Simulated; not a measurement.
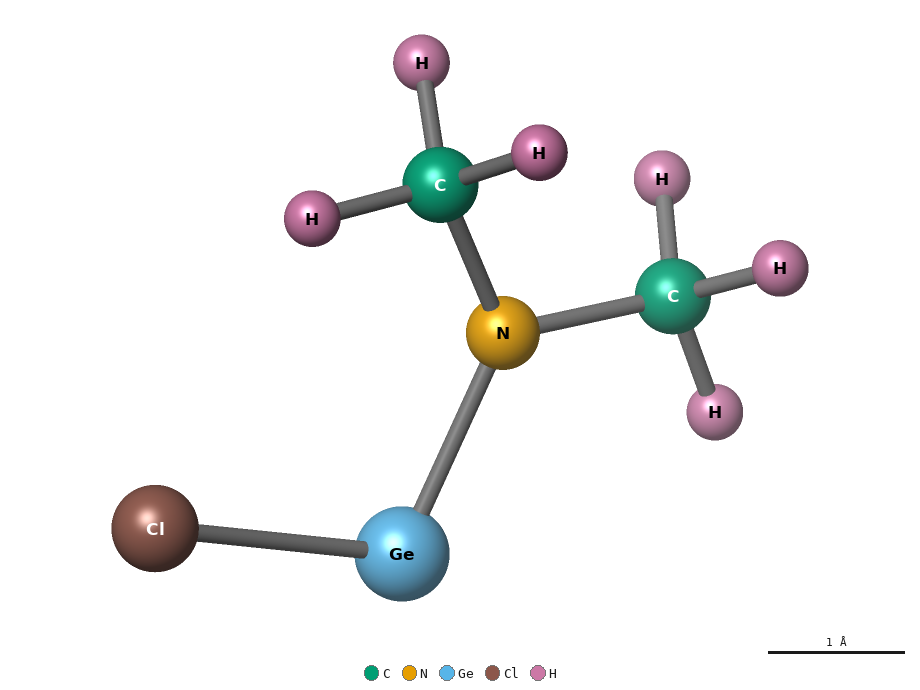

Starting geometry of the run.

The calculation was set up as follows.

```yaml
crystal:
  periodic: [false, false, false]
  atoms:
    - {symbol: C, position_ang: [-0.997737, -0.003721, 0.582835]}
    - {symbol: N, position_ang: [0.187168, 0.192045, -0.213641]}
    - {symbol: C, position_ang: [1.116477, -0.912051, -0.133638]}
    - {symbol: Ge, position_ang: [0.673952, 1.589502, -1.278852]}
    - {symbol: Cl, position_ang: [-1.087190, 2.900680, -0.993058]}
    - {symbol: H, position_ang: [-1.665249, 0.851120, 0.491417]}
    - {symbol: H, position_ang: [-0.736150, -0.133727, 1.640737]}
    - {symbol: H, position_ang: [-1.535358, -0.905214, 0.262272]}
    - {symbol: H, position_ang: [1.455815, -1.071508, 0.897439]}
    - {symbol: H, position_ang: [1.997887, -0.719309, -0.752846]}
    - {symbol: H, position_ang: [0.655787, -1.844816, -0.482065]}
basis:
  gaussian: {orbitals: def2-SVP}
hamiltonian: {xc: {name: PBE}, dispersion: d3bjatm}
md: {timestep: 1 fs, n_steps: 50, ensemble: nve, temperature: 1000, initial_velocities: maxwell_boltzmann, seed: 324}
```

It was started with:

```sh
dft run in.yaml --threads 4 --pin off --events-out ev --progress --plain --max-ram 10444MiB
```

Result (its end):

```
mean field -72671.38645960 eV, -2670.6241939555 hartree, gradient 1.7e-5 eV, S^2 0.000000; 1 other end points of the search recorded, 0 dependent functions left out
the calculation of the forces begins
reference -72671.38649238 eV, -2670.6241951601 hartree; 37, 37 occupied and 85, 85 virtual orbitals, 1382 factors
md step    50: t =    50.00 fs  T =   468.2 K  F+E_penalty+E_count = -72671.65748148 eV  E_kin = 0.544727 eV  conserved = -72671.11275469 eV  (31 SCF iters, 3 dispersion substeps)
Total energy: -72671.65751426 eV, -2670.6341550305 hartree
Atom 0 at    -1.032351    -0.163373     0.397836 Å, force    -3.361088    -0.958613     3.309339 eV/Å
Atom 1 at     0.149746     0.097780    -0.209764 Å, force     4.318823     0.055472    -1.464032 eV/Å
Atom 2 at     1.266040    -0.862512     0.121623 Å, force    -0.363946    -0.030540     1.130921 eV/Å
Atom 3 at     0.652881     1.548482    -1.352151 Å, force    -0.736779     0.075312     0.708047 eV/Å
Atom 4 at    -1.077497     3.068983    -0.886993 Å, force     0.635816    -0.857727    -0.222232 eV/Å
Atom 5 at    -1.796913     0.591571     0.040078 Å, force     0.125182    -0.788350     0.291473 eV/Å
Atom 6 at    -1.011340    -0.057420     1.608255 Å, force     0.098408    -0.013053    -1.925687 eV/Å
Atom 7 at    -1.366183    -1.289464     0.296355 Å, force     0.175154     1.520242    -0.241545 eV/Å
Atom 8 at     1.598830    -0.767734     1.262980 Å, force    -0.549901     0.042661    -1.820979 eV/Å
Atom 9 at     2.187931    -0.691929    -0.523574 Å, force    -0.785628    -0.125414     0.417702 eV/Å
Atom 10 at     0.888036    -1.949878     0.033062 Å, force     0.443958     1.080010    -0.183006 eV/Å
Dipole moment:     0.353660    -0.583931     0.085736 e Å
```

Self-consistency was reached.

A run of the calculation behind this (11 atoms in its input) took 2.4 min (wall time) on 4 threads of Intel Xeon at 2.5 GHz. The host was shared with other jobs. The program was a development build.
